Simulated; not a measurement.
# Run report: IrRh$_{2}$, band-structure calculation

The run: band-structure calculation of IrRh$_{2}$ (3 atoms in the cell). Method and program: DFT PBE, scalar-relativistic, plane waves, PAW, no spin polarisation.

The structure was made by a generator, so it may or may not be a known phase. Figures and captions count atoms from 1; the log counts them from 0 in places.

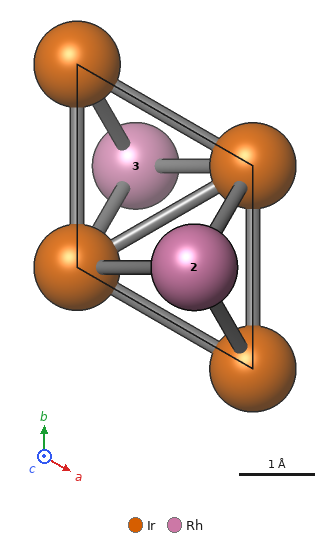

**Figure 1.** The structure as given in the input (ball-and-stick view of the cell of the calculation, along the c axis; atoms are numbered from 1 in the order of the input). An atom can appear more than once, as a periodic image. Near neighbours in the periodic cell (some may lie outside the picture): Ir has 6 Ir at 2.72 Å and 6 Rh at 2.71 Å; Rh has 3 Ir at 2.71 Å and 9 Rh at 2.72 to 2.73 Å.

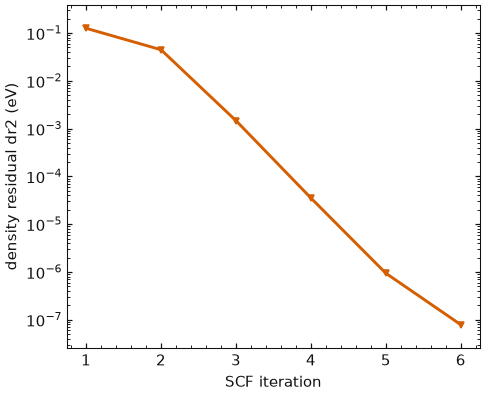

**Figure 2.** Convergence of the self-consistent field: density residual dr2 against the SCF iteration. The residual falls at every step.

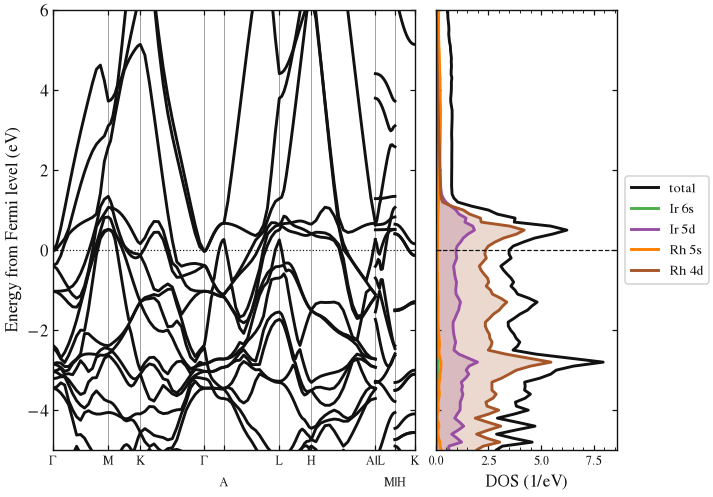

**Figure 3.** Band structure along Γ–M–K–Γ–A–L–H–A|L–M|H–K and density of states (projected on Löwdin-orthogonalised atomic shells), with energies from the Fermi level. Bands cross the Fermi level: a metal at this level of theory.

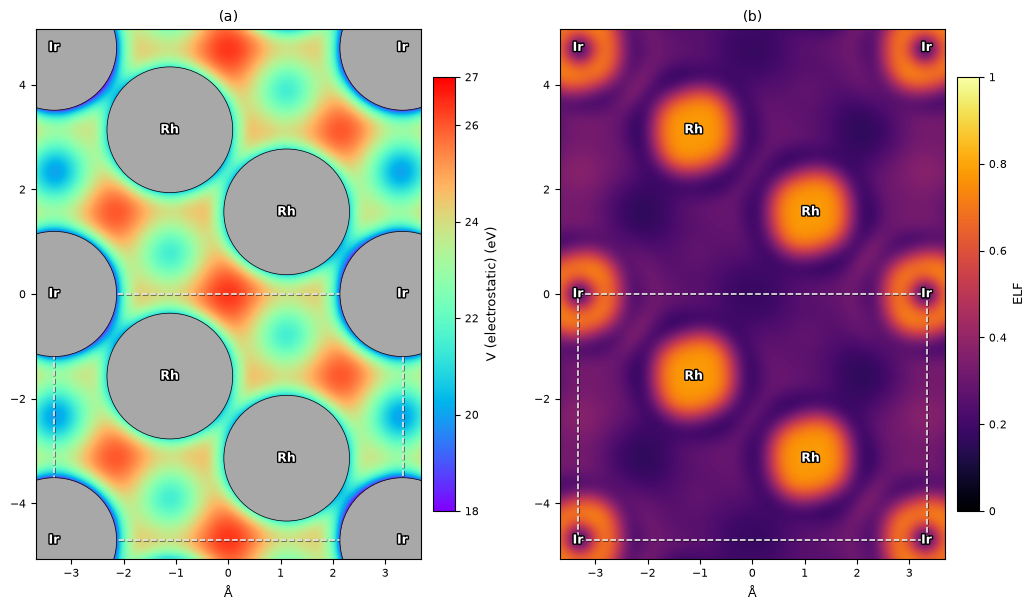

**Figure 4.** (a) electrostatic potential (local pseudopotential plus Hartree) felt by an electron; (b) ELF on the (110) plane of the conventional cell. Grey discs, where drawn, cover atomic cores. Ir–Rh (2.71 Å): the ELF is about 0.30 at the midpoint (no shared electron pair). Rh–Rh (2.73 Å): the ELF is about 0.25 at the midpoint (no shared electron pair). The strong features right at Ir and Rh lie inside the PAW spheres (semicore, d or f shells) and say nothing about bonding. Outside the cores the potential energy rises away from the atoms and is highest about 1.9 Å from the nearest atoms; outside the discs it spans about 7 eV, and its zero is arbitrary. In a PAW calculation such maps are meaningful between the atoms, not at the nuclei.

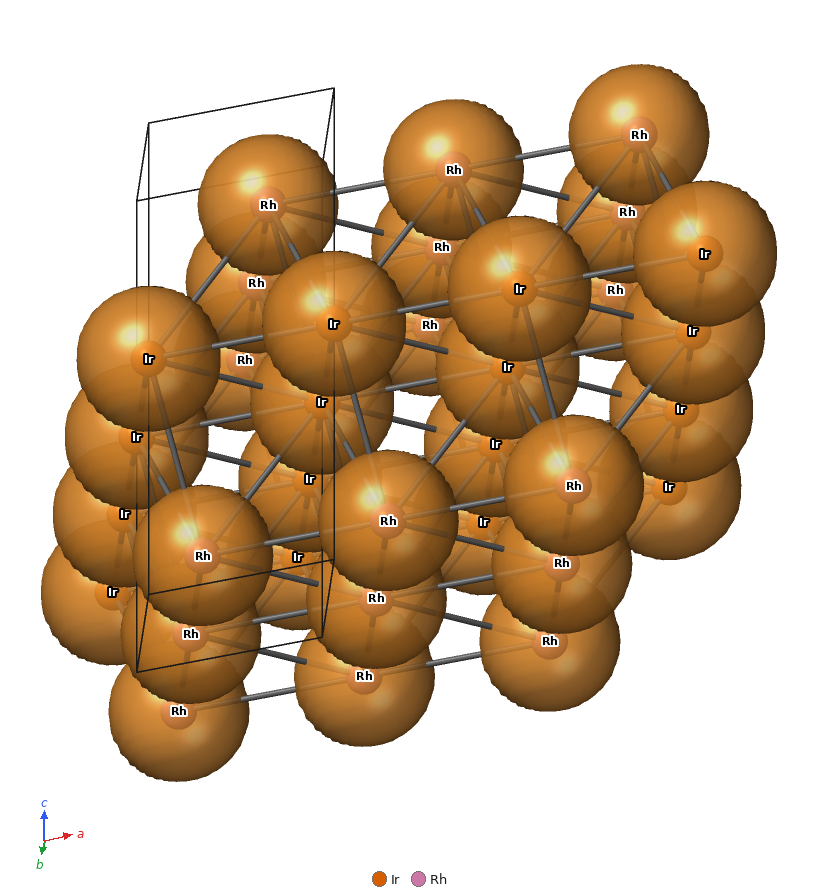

**Figure 5.** Isosurface of the valence charge density (pseudo) at 1 e/Å³ (orange), seen at an oblique angle. Sticks mark near contacts. The outline is the cell set on symmetry axes. At this value the density breaks into separate islands; it holds about 75 % of the electrons treated as valence (semicore included). It is pinched off along the Ir–Rh (2.71 Å), Rh–Rh (2.72 Å) and Ir–Ir (2.72 Å) contacts. On the grid the lowest density along these lines, outside the cores, is 0.4 e/Å³ (Ir–Rh, 2.71 Å), 0.35 e/Å³ (Rh–Rh, 2.72 Å) and 0.45 e/Å³ (Ir–Ir, 2.72 Å).

These pictures come from the run below.

### The input
```yaml
crystal:
  lattice:
    - [2.7172591595, 0.0, 0.0]
    - [-1.3586295798, 2.3532154608, 0.0]
    - [0.0, 0.0, 6.6579414613]
  atoms:
    - { symbol: Ir, position: [0.0, 0.0, 0.5] }
    - { symbol: Rh, position: [0.6666666667, 0.3333333333, 0.8323306966] }
    - { symbol: Rh, position: [0.3333333333, 0.6666666667, 0.1676693034] }
basis:
  ecutwfc: 420
kpoints:
  mp_grid: { grid: [18, 18, 8] }
  band_path:
    path:
      - [[0.0, 0.0, 0.0], [0.5, 0.0, 0.0], [0.33333333, 0.33333333, 0.0], [0.0, 0.0, 0.0], [0.0, 0.0, 0.5], [0.5, 0.0, 0.5], [0.33333333, 0.33333333, 0.5], [0.0, 0.0, 0.5]]
      - [[0.5, 0.0, 0.5], [0.5, 0.0, 0.0]]
      - [[0.33333333, 0.33333333, 0.5], [0.33333333, 0.33333333, 0.0]]
    npoints: 14
hamiltonian:
  xc: pbe
scf:
  occupations: { method: gaussian, width: 0.1 }
  n_extra_bands: 7
output:
  forces: true
  stress: true
  eigenvalues: true
  populations: true
  dos: { projected: true, de: 0.02, nscf_kmesh: { grid: [22, 22, 10] } }
  bader: true
  write_density: true
  write_potential: true
  elf: true
  volumetric_format: npy
```

Command:
```bash
dft run input.yaml --threads 1 --pin off --max-ram 2560MiB --backend cpu --events-out ev --progress --plain --runs-dir out
```

### The program's output
```
scf.n_extra_bands = 7 over 26 filled bands (N_el = 51.0): the run solves 33 bands
Engine: dft, aarch64-unknown-linux-gnu
Pseudopotentials: kind: paw
Pseudopotential: Ir, paw, valence charge 17, recommended cutoff 420 eV (normal), Ir.paw
Pseudopotential: Rh, paw, valence charge 17, recommended cutoff 420 eV (normal), Rh.paw
Functional definition: PBE
  parameter kappa = 0.804
  parameter beta = 0.06672455060314922
  exchange = pbe_x(kappa = kappa, mu = beta*pi^2/3)
  correlation = pbe_c(beta = beta)
Crystal: 3 atoms, lattice volume = 42.573 Å³
Basis set: ecut = 420 eV, 845 PW (Γ), exchange–correlation on 40×40×90 points (8 copies of the dense FFT grid, shifted against one another)
Bands: 33, of which v1, the nominal top of the filled ones, is band 26 counted from 1 (25 counted from 0)
Symmetry: 12 space group operations
Space group: P-3m1 (ITA 164), of the structure as read, at distance tolerance 3.5e-5 Å
k-points: 266 of 2592
Non-local potential: Ir, projectors of the file, l = 0: 3, l = 1: 2, l = 2: 2, l = 3: 1
Non-local potential: Rh, projectors of the file, l = 0: 3, l = 1: 2, l = 2: 2, l = 3: 1
PAW form: soft (Blöchl's): semilocal exchange-correlation on the pseudo side does not see the compensation charge
PAW one-centre angular grid: Ir, 590 points (default); XC on 64 Gauss nodes
PAW one-centre angular grid: Rh, 590 points (default); XC on 64 Gauss nodes
Initial density: superposition of atomic densities (neutral atoms: chi_scale 0, normalization atom), corrected by the library's trained network
Initial wavefunctions: pseudopotential atomic-orbital guess
Functional: x = pbe(κ = 0.804, μ = 0.2195149727645171), c = pbe(β = 0.06672455060314922)
SCF iter   1: F=—  HF=-24741.147007 eV  |F-HF|=—  |Δ(HF+E_count)|=         —  Δρ=8.71e-3  dr2=1.26e-1  ethr=1.77e-3  ⟨swp⟩=5.2  Hψ=30706  notcnv=0  defer=70
preconditioner: auto → Kerker (q_TF=auto, 2.812 Å⁻¹)  [metal: Δε(μ)=0.002 eV  Ē_g=9.155 eV  σ=0.100 eV  W_gap=0.01  n_scr=10 (ndim 8)  ℏωp=29.6 eV  f_vac=0.000  D(μ)=3.43/eV (n_scr^D=38)]
SCF iter   2: F=—  HF=-24741.145870 eV  |F-HF|=—  |Δ(HF+E_count)|=   1.14e-3  Δρ=4.66e-3  dr2=4.48e-2  ethr=2.47e-4  ⟨swp⟩=1.0  Hψ=10906  notcnv=0  defer=72
SCF iter   3: F=—  HF=-24741.144124 eV  |F-HF|=—  |Δ(HF+E_count)|=   1.75e-3  Δρ=6.92e-4  dr2=1.47e-3  ethr=8.78e-5  ⟨swp⟩=1.0  Hψ=8316  notcnv=0  defer=72
SCF iter   4: F=—  HF=-24741.143984 eV  |F-HF|=—  |Δ(HF+E_count)|=   1.40e-4  Δρ=1.97e-4  dr2=3.53e-5  ethr=2.88e-6  ⟨swp⟩=1.2  Hψ=8570  notcnv=0  defer=72
SCF iter   5: F=—  HF=-24741.144033 eV  |F-HF|=—  |Δ(HF+E_count)|=   4.91e-5  Δρ=6.48e-5  dr2=9.39e-7  ethr=6.92e-8  ⟨swp⟩=2.0  Hψ=11400  notcnv=0  defer=72
SCF iter   6: F=-24741.144033 eV  HF=-24741.144033 eV  |F-HF|=4.32e-8  |Δ(HF+E_count)|=   8.24e-8  Δρ=1.47e-5  dr2=7.87e-8  ethr=1.96e-10  ⟨swp⟩=11.6  Hψ=57397  notcnv=0
SCF 1 converged in 6 iterations: F = -24741.144033 eV  dr2 = 7.87e-8
  greatest PAW one-centre occupation: 1.000 electrons in one spin orbital (limit 2), on the Ir atom at site 0 (counted from 0), in its partial waves of l = 0
NSCF: frozen V_eff on 129 k-points
NSCF: frozen V_eff on 472 k-points
SCF converged after 6 iterations
Free energy (F): -24741.144033 eV
Harris-Foulkes:  -24741.144033 eV  (|F-HF|=4.32e-8)
Internal energy: -24741.126352 eV  (E = F + TS)
E sigma→0 (E₀):  -24741.135193 eV
Entropy (-TS):   -0.017681 eV (-5.894 meV/atom)
Fermi energy:    22.892061 eV
--- Per-component energies (eV) ---
  E_band       = -281.185002
  E_kinetic    = 1767.798860
  E_local      = -4270.587628  (includes V_loc(G=0)·N_el)
  E_nonlocal   = 781.533486
  E_hartree    = 1535.236670
  E_xc         = -711.358142
  E_vxc        = -856.693727  (∫ρ·V_xc dr)
  E_paw        = -16396.984462  (= ΣΔE_a)
  E_vpaw       = -773.713458  (= ΣTr[D̂ρ^β])
  E_aug_tail   = 0.001760  (compensation charges beyond the density's cutoff)
  E_ewald      = -7446.766897
  E_smearing   = -0.017681  (= −TS)
  E_closure    = -0.000000  (closes the sum)
  Σ components = -24741.144033   (vs F -24741.144033, Δ=0.00e0)
--- Forces (eV/Å), atoms counted from 1 ---
  atom   1  Ir     0.00000000     0.00000000     0.00000000
  atom   2  Rh     0.00000000     0.00000000     0.00170450
  atom   3  Rh     0.00000000    -0.00000000    -0.00170450
  max |Σ_I F_I| component: 1.16e-18 eV/Å
--- Stress (GPa, compression-positive) ---
        0.013920       0.000000      -0.000000
        0.000000       0.013920       0.000000
        0.000000       0.000000       0.013201
  P = ⅓ Tr σ = 0.0137 GPa (0.137 kbar)
--- Band table (eV; the first three rows and the last of 266) ---
  k-point 0: bands = ["-69.7827", "-55.9508", "-55.9044", "-26.6597", "-26.3592", "-26.3592", "-23.9971", "-23.6548", "-23.5462", "-23.5462", "-23.5024", "-23.5024", "13.5258", "16.1302", "17.0213", "19.4410", "19.4410", "19.6769", "19.8619", "19.8619", "20.0475", "20.0475", "20.4572", "20.5190", "21.8638", "21.8638", "22.5078", "22.5078", "22.8595", "22.8595", "34.4839", "34.9769", "37.6175"]
  k-point 1: bands = ["-69.7827", "-55.9509", "-55.9044", "-26.6600", "-26.3592", "-26.3592", "-23.9933", "-23.6585", "-23.5461", "-23.5461", "-23.5025", "-23.5025", "13.5689", "16.1141", "16.9650", "19.4425", "19.4425", "19.6151", "19.8470", "19.8533", "19.8533", "20.0837", "20.0837", "21.3245", "21.8464", "21.8464", "22.3043", "22.3043", "23.0582", "23.0582", "33.3796", "36.0585", "37.6282"]
  k-point 2: bands = ["-69.7827", "-55.9509", "-55.9043", "-26.6607", "-26.3592", "-26.3592", "-23.9835", "-23.6676", "-23.5459", "-23.5459", "-23.5027", "-23.5027", "13.6819", "16.0689", "16.8068", "19.3525", "19.4393", "19.4393", "19.6126", "19.8693", "19.8693", "20.1426", "20.1426", "21.8012", "21.8012", "22.0342", "22.0342", "22.1870", "23.3183", "23.3183", "32.1707", "37.1712", "37.6621"]
  k-point 265: bands = ["-69.7340", "-55.8538", "-55.8538", "-26.7793", "-26.7793", "-26.5563", "-23.9209", "-23.9209", "-23.9137", "-23.8314", "-23.7098", "-23.7098", "17.8478", "17.8478", "17.9939", "18.1575", "18.1575", "18.4369", "19.3880", "19.3880", "19.5840", "21.3779", "21.3779", "21.3998", "23.2995", "23.2995", "23.5393", "29.2250", "29.6023", "29.9130", "29.9130", "31.3547", "31.3547"]
--- Löwdin populations: 3 sites ---
  site symbol       q [e]
     0     Ir     16.7359
     1     Rh     16.9314
     2     Rh     16.9314
  spilling = 0.007869 (of n_electrons = 51.000000)
--- Bader charges: 3 sites ---
  site symbol  charge [e]  shift [e]
     0     Ir     -0.0649     0.0003
     1     Rh      0.0325     0.0001
     2     Rh      0.0325     0.0001
  estimated error of the sums over rays = 2.5e-4 e
```

### File bader_charges.tsv
```
# site	symbol	x_ang	y_ang	z_ang	partial_charge_e	electrons	volume_ang3	relative_density_drop	shared_charge_e	partial_wave_shift_e
# quadrature_error_electrons = 2.5e-4
0	Ir	0.0000	0.0000	3.3290	-0.06494	77.06494	14.89	-	-0.06494	0.00028
1	Rh	1.3586	0.7844	5.5416	0.03247	44.96753	13.84	-	0.03247	0.00014
2	Rh	0.0000	1.5688	1.1163	0.03247	44.96753	13.84	-	0.03247	0.00014
```

### File populations.tsv
```
# site	symbol	l	j	q
# orbitals = lowdin
# n_electrons = 51.000000
# spilling = 0.007869
0	Ir	0_5S	-	1.986140
0	Ir	0_6S	-	0.945094
0	Ir	1_5P	-	5.996062
0	Ir	2_5D	-	7.808636
1	Rh	0_4S	-	1.989102
1	Rh	0_5S	-	0.802601
1	Rh	1_4P	-	5.995090
1	Rh	2_4D	-	8.144573
2	Rh	0_4S	-	1.989102
2	Rh	0_5S	-	0.802601
2	Rh	1_4P	-	5.995090
2	Rh	2_4D	-	8.144573
```

### Summary

| quantity | value |
| --- | --- |
| outcome | converged |
| space group (tolerance 0.01 Å) | P-3m1 (164) |
| electrons treated | 51 |
| free energy | −24741.1440 eV |
| Fermi energy | 22.892 eV |
| gap on the k-point mesh | none (metallic) |
| pressure | 0.01 GPa |
| largest force (length of the vector) | 0.002 eV/Å |
| hardware | 1 thread of Arm Neoverse V1, 24 GiB of memory available, shared host |
| wall time | 62 s |
| peak memory | 0.64 GiB |

Spin–orbit coupling is left out, which matters for Ir.
